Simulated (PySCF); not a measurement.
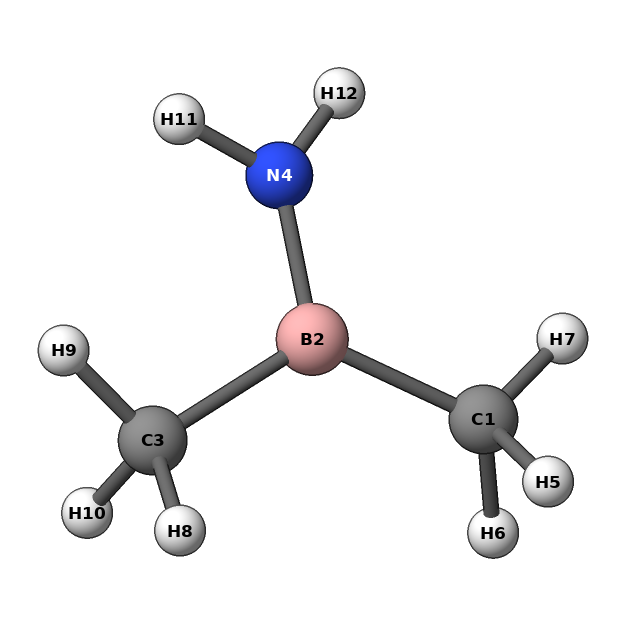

The questions are on isotropic NMR shieldings of the C atoms. Geometry: a frame of a GFN2-xTB molecular-dynamics simulation, not a minimum. Properties computed with GIAO PBE0/pcSseg-1 NMR shielding, non-relativistic, gas phase (PySCF 2.14.0).

List the isotropic NMR shieldings of the C atoms.

| atom | σ (ppm) |
| --- | --- |
| C1 | 183.7 |
| C3 | 177.8 |

Timing: the PBE0/pcSseg-1 NMR shielding run behind this (12 atoms in its input) took 22 s (wall time) on one thread (processor not recorded).
